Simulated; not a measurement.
# CaAuBr$_{3}$: single-point calculation

- system: CaAuBr$_{3}$ (5 atoms in the cell)
- method: DFT PBEsol, scalar-relativistic, plane waves, PAW, no spin polarisation

Figures and captions count atoms from 1; the log counts them from 0 in places.

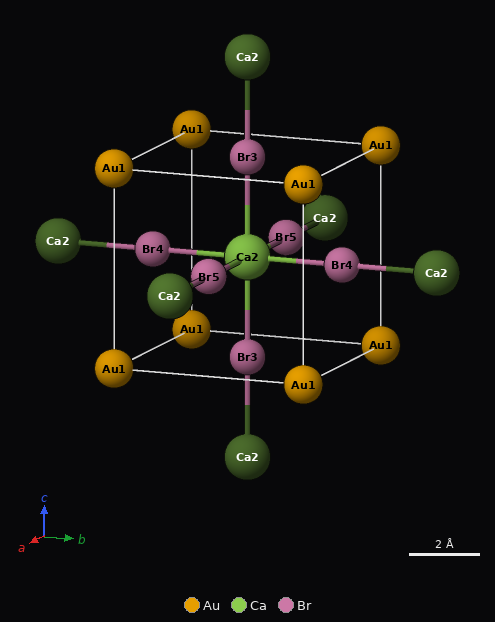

Figure 1. The input geometry (ball-and-stick view of the cell of the calculation, seen slightly off an axis; neighbours outside the cell are drawn fainter; atoms are numbered from 1 in the order of the input). An atom can appear more than once, as a periodic image.

## The input
```yaml
crystal:
  lattice:
    - [5.8641666624, 0.0, 0.0]
    - [0.0, 5.8641666624, 0.0]
    - [0.0, 0.0, 5.8641666624]
  atoms:
    - { symbol: Au, position: [0.0, 0.0, 0.0] }
    - { symbol: Ca, position: [0.5, 0.5, 0.5] }
    - { symbol: Br, position: [0.5, 0.5, 0.0] }
    - { symbol: Br, position: [0.5, 0.0, 0.5] }
    - { symbol: Br, position: [0.0, 0.5, 0.5] }
basis:
  ecutwfc: 420
kpoints:
  mp_grid: { grid: [4, 4, 4] }
hamiltonian:
  xc: pbesol
scf:
  occupations: { method: gaussian, width: 0.05 }
output:
  forces: true
  stress: true
  eigenvalues: true
```

Hardware: 1 thread of Arm Neoverse N1, 54 GiB of memory available, shared host.

Launched with:
```bash
dft run input.yaml --threads 1 --pin off --max-ram 1228MiB --backend cpu --events-out ev --progress --plain --runs-dir out
```

## Output
```
Engine: dft, aarch64-unknown-linux-gnu
Pseudopotentials: kind: paw
Pseudopotential: Au, paw, valence charge 19, recommended cutoff 420 eV (normal), Au.paw
Pseudopotential: Ca, paw, valence charge 10, recommended cutoff 420 eV (normal), Ca.paw
Pseudopotential: Br, paw, valence charge 7, recommended cutoff 420 eV (normal), Br.paw
Functional definition: PBEsol
  exchange = pbesol_x
  correlation = pbesol_c
Crystal: 5 atoms, lattice volume = 201.660 Å³
Basis set: ecut = 420 eV, 3911 PW (Γ), exchange–correlation on 80×80×80 points (8 copies of the dense FFT grid, shifted against one another)
Bands: 30, of which v1, the nominal top of the filled ones, is band 25 counted from 1 (24 counted from 0)
Symmetry: 48 space group operations
Space group: Pm-3m (ITA 221), of the structure as read, at distance tolerance 5.9e-5 Å
k-points: 10 of 64
Non-local potential: Au, projectors of the file, l = 0: 3, l = 1: 2, l = 2: 2, l = 3: 1
Non-local potential: Ca, projectors of the file, l = 0: 3, l = 1: 2, l = 2: 2
Non-local potential: Br, projectors of the file, l = 0: 2, l = 1: 2, l = 2: 2
PAW form: soft (Blöchl's): semilocal exchange-correlation on the pseudo side does not see the compensation charge
PAW frozen core: Au, regenerated for the run's functional, and the local potential with it (the file was generated under x = pbe(κ = 0.804, μ = 0.2195149727645171), c = pbe(β = 0.06672455060314922))
PAW frozen core: Ca, regenerated for the run's functional, and the local potential with it (the file was generated under x = pbe(κ = 0.804, μ = 0.2195149727645171), c = pbe(β = 0.06672455060314922))
PAW frozen core: Br, regenerated for the run's functional, and the local potential with it (the file was generated under x = pbe(κ = 0.804, μ = 0.2195149727645171), c = pbe(β = 0.06672455060314922))
PAW one-centre angular grid: Au, 590 points (default); XC on 64 Gauss nodes
PAW one-centre angular grid: Ca, 110 points (default); XC on 64 Gauss nodes
PAW one-centre angular grid: Br, 110 points (default); XC on 64 Gauss nodes
Initial density: superposition of atomic densities (neutral atoms: chi_scale 0, normalization atom), corrected by the library's trained network
Initial wavefunctions: pseudopotential atomic-orbital guess
Functional: x = pbesol(κ = 0.804, μ = 0.12345679012345678), c = pbesol(β = 0.046)
SCF iter   1: F=—  HF=-23012.627076 eV  |F-HF|=—  |Δ(HF+E_count)|=         —  Δρ=2.45e-3  dr2=2.48e-2  ethr=1.77e-3  ⟨swp⟩=10.0  Hψ=1618  notcnv=0
preconditioner: auto → LDOS  [insulator: Δε(μ)=0.148 eV  Ē_g=7.697 eV  σ=0.050 eV  W_gap=0.86  n_scr=32 (ndim 8)  ℏωp=15.2 eV  f_vac=0.066  D(μ)=1.59/eV (n_scr^D=6)  ε∞_Penn≈4.9  β→1.0]
SCF iter   2: F=—  HF=-23012.637788 eV  |F-HF|=—  |Δ(HF+E_count)|=   1.07e-2  Δρ=2.98e-3  dr2=5.75e-2  ethr=4.97e-5  ⟨swp⟩=3.0  Hψ=664  notcnv=0  defer=8
SCF iter   3: F=—  HF=-23012.624534 eV  |F-HF|=—  |Δ(HF+E_count)|=   1.33e-2  Δρ=8.30e-4  dr2=3.03e-3  ethr=4.97e-5  ⟨swp⟩=2.5  Hψ=479  notcnv=0  defer=8
SCF iter   4: F=—  HF=-23012.623937 eV  |F-HF|=—  |Δ(HF+E_count)|=   5.97e-4  Δρ=2.30e-4  dr2=1.06e-4  ethr=6.06e-6  ⟨swp⟩=2.5  Hψ=589  notcnv=0  defer=8
SCF iter   5: F=—  HF=-23012.623915 eV  |F-HF|=—  |Δ(HF+E_count)|=   2.21e-5  Δρ=3.63e-5  dr2=2.67e-6  ethr=2.12e-7  ⟨swp⟩=2.0  Hψ=513  notcnv=0  defer=8
SCF iter   6: F=—  HF=-23012.623990 eV  |F-HF|=—  |Δ(HF+E_count)|=   7.54e-5  Δρ=1.16e-5  dr2=2.27e-7  ethr=5.34e-9  ⟨swp⟩=2.0  Hψ=504  notcnv=0  defer=8
SCF iter   7: F=-23012.623990 eV  HF=-23012.623990 eV  |F-HF|=1.96e-8  |Δ(HF+E_count)|=   1.21e-7  Δρ=3.32e-6  dr2=2.98e-8  ethr=2.00e-10  ⟨swp⟩=9.5  Hψ=1334  notcnv=0
SCF 1 converged in 7 iterations: F = -23012.623990 eV  dr2 = 2.98e-8
  greatest PAW one-centre occupation: 1.001 electrons in one spin orbital (limit 2), on the Au atom at site 0 (counted from 0), in its partial waves of l = 0
SCF converged after 7 iterations
Free energy (F): -23012.623990 eV
Harris-Foulkes:  -23012.623990 eV  (|F-HF|=1.96e-8)
Internal energy: -23012.621143 eV  (E = F + TS)
E sigma→0 (E₀):  -23012.622567 eV
Entropy (-TS):   -0.002847 eV (-0.569 meV/atom)
Fermi energy:    1.193602 eV
--- Per-component energies (eV) ---
  E_band       = -784.711883
  E_kinetic    = 1278.641581
  E_local      = -5141.090819  (includes V_loc(G=0)·N_el)
  E_nonlocal   = 358.675732
  E_hartree    = 1966.569977
  E_xc         = -1138.819590
  E_vxc        = -745.238688  (∫ρ·V_xc dr)
  E_paw        = -17014.703276  (= ΣΔE_a)
  E_vpaw       = -468.845291  (= ΣTr[D̂ρ^β])
  E_aug_tail   = 0.001359  (compensation charges beyond the density's cutoff)
  E_ewald      = -3322.601190
  E_core_change = 0.705084  (= ΣΔE_core)
  E_smearing   = -0.002847  (= −TS)
  E_closure    = -0.000000  (closes the sum)
  Σ components = -23012.623990   (vs F -23012.623990, Δ=0.00e0)
--- Forces (eV/Å), atoms counted from 1 ---
  atom   1  Au     0.00000000    -0.00000000    -0.00000000
  atom   2  Ca     0.00000000    -0.00000000    -0.00000000
  atom   3  Br     0.00000000    -0.00000000    -0.00000000
  atom   4  Br     0.00000000     0.00000000     0.00000000
  atom   5  Br     0.00000000    -0.00000000     0.00000000
  max |Σ_I F_I| component: 3.21e-29 eV/Å
--- Stress (GPa, compression-positive) ---
       -3.171072       0.000000       0.000000
        0.000000      -3.171072       0.000000
        0.000000       0.000000      -3.171072
  P = ⅓ Tr σ = -3.1711 GPa (-31.711 kbar)
--- Band table (eV; the first three rows and the last of 10) ---
  k-point 0: bands = ["-101.7160", "-53.2108", "-53.2108", "-53.2108", "-38.0631", "-19.1466", "-19.1466", "-19.1466", "-11.8324", "-11.5754", "-11.5754", "-0.5555", "-0.5555", "-0.5555", "-0.3339", "-0.3339", "-0.3247", "-0.3247", "-0.3247", "0.6752", "0.6752", "0.6752", "0.7984", "0.7984", "0.7984", "1.0025", "5.9618", "5.9618", "5.9618", "6.3902"]
  k-point 1: bands = ["-101.7160", "-53.2108", "-53.2108", "-53.2108", "-38.0631", "-19.1521", "-19.1465", "-19.1465", "-11.7914", "-11.5801", "-11.5745", "-0.6620", "-0.5665", "-0.5665", "-0.3761", "-0.3238", "-0.3228", "-0.2542", "-0.2542", "0.1356", "0.5574", "0.5574", "0.6878", "0.7958", "0.7958", "1.5871", "5.9777", "6.2655", "6.2963", "6.2963"]
  k-point 2: bands = ["-101.7160", "-53.2108", "-53.2108", "-53.2108", "-38.0631", "-19.1575", "-19.1464", "-19.1464", "-11.7468", "-11.5880", "-11.5736", "-0.7185", "-0.5815", "-0.5815", "-0.4166", "-0.3229", "-0.3149", "-0.2841", "-0.1340", "-0.1340", "0.3568", "0.3568", "0.6993", "0.8372", "0.8372", "1.9675", "5.7437", "5.9940", "6.6472", "6.6472"]
  k-point 9: bands = ["-101.7160", "-53.2108", "-53.2108", "-53.2108", "-38.0631", "-19.1573", "-19.1573", "-19.1573", "-11.5832", "-11.5832", "-11.5832", "-1.5578", "-0.3649", "-0.3649", "-0.3649", "-0.3259", "-0.3259", "-0.3259", "-0.3030", "-0.3030", "-0.1947", "-0.1947", "1.1383", "1.1383", "1.1383", "1.2093", "7.2933", "7.2933", "7.2933", "7.7157"]
```

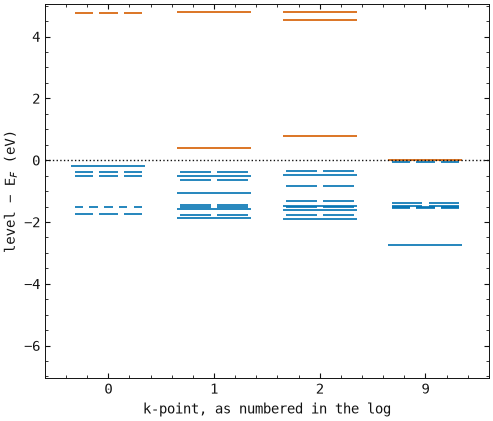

Figure 2. Kohn–Sham levels near the Fermi level (dotted) at the few k-points that the log prints; levels within 0.02 eV of each other stand side by side. The system is metallic on the full mesh.

## Results in brief

| quantity | value |
| --- | --- |
| outcome | converged |
| space group (tolerance 0.01 Å) | Pm-3m (221) |
| electrons treated | 50 |
| free energy | −23012.6240 eV |
| Fermi energy | 1.194 eV |
| gap on the k-point mesh | none (metallic) |
| pressure | −3.17 GPa |
| largest force (length of the vector) | under 0.001 eV/Å |
| wall time | 8.5 s |
| peak memory | 0.4 GiB |

## Notes

Spin–orbit coupling is left out, which matters for Au.
